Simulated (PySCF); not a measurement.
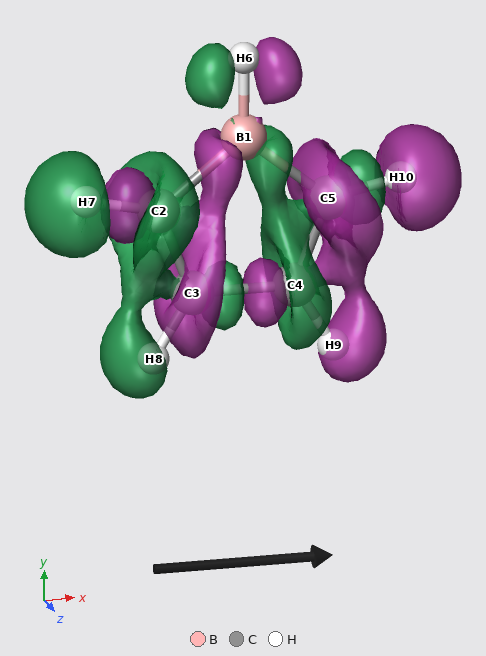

Figure 1: C4H5B, SMILES `B1C=CC=C1`. Change of the electron density in a uniform field of 0.21 V/Å along +x (arrow), surfaces at ±0.002 e/Å³ (green: gain, purple: loss).

Computed with PySCF, PBE0/def2-TZVP, geometry: GFN2-xTB. No frequency check shows the geometry to be a minimum. A basis without diffuse functions makes polarisabilities too small.

Input

```python
import numpy as np
from pyscf import gto, scf, dft
from pyscf.scf import atom_ks, atom_hf
from scipy.linalg import block_diag

def solve(mol, dm0=None, hcore=None):
    mf = (dft.UKS if mol.spin else dft.RKS)(mol, xc='pbe0')
    mf.grids.level = 3
    mf = mf.density_fit(auxbasis='def2-universal-jkfit')
    mf.conv_tol, mf.max_cycle = 1e-8, 80
    if hcore is not None:
        mf.get_hcore = lambda *args: hcore
    mf.kernel(dm0)
    if not mf.converged:
        mf = mf.newton().run(mf.mo_coeff, mf.mo_occ, max_cycle=30)
    assert mf.converged, 'SCF not converged'
    return mf

mol = gto.M(atom='''
B      0.00333     1.33151     0.00000
C     -1.22878     0.34843     0.00000
C     -0.74571    -0.89763     0.00000
C      0.74181    -0.90055     0.00000
C      1.22977     0.34359     0.00000
H      0.00639     2.49649     0.00000
H     -2.28465     0.56613     0.00000
H     -1.31012    -1.81760     0.00000
H      1.30261    -1.82273     0.00000
H      2.28649     0.55714     0.00000
''', basis='def2-tzvp', charge=0, spin=0, verbose=4)
field = np.array([0.004, 0.0, 0.0])  # atomic units
mol.set_common_orig(mol.atom_charges() @ mol.atom_coords() / mol.atom_charges().sum())
mf = solve(mol)
out = dict(dm0=mf.make_rdm1(), d0=mf.dip_moment(unit='AU'), e0=mf.e_tot)
for name, sign in (('p', 1), ('m', -1)):
    h = mf.get_hcore() + sign * np.einsum('x,xij->ij', field, mol.intor('int1e_r'))
    mi = solve(mol, mf.make_rdm1(), h)
    out.update({'dm' + name: mi.make_rdm1(), 'd' + name: mi.dip_moment(unit='AU'), 'e' + name: mi.e_tot})
# spherically averaged free atoms, for the promolecule
atm = atom_ks.get_atm_nrks(mol, xc='pbe0')
pro = block_diag(*[(atm[a[0]][2] * atm[a[0]][3]) @ atm[a[0]][2].T for a in mol._atom])
np.savez('result.npz', pro=pro, **out)
```

Launched as:

```sh
OMP_NUM_THREADS=1 python input.py
```

The run took 48 s on 1 thread of Arm Neoverse V2, on a shared host, peak memory 0.8 GiB.

Partitions, critical points and surface values were worked out afterwards from this run's density.

What dipole is induced, and what polarisability does it imply?

The induced dipole is 0.59 D (along the field); α along this axis, from the fields in both directions, is 58 bohr³ (8.7 Å³).

Which atoms gain and lose the most charge?

Electrons gather most on H7 (Hirshfeld charge changes by −0.010 e) and leave H10 most (+0.010 e); 0.054 electrons are displaced in all.
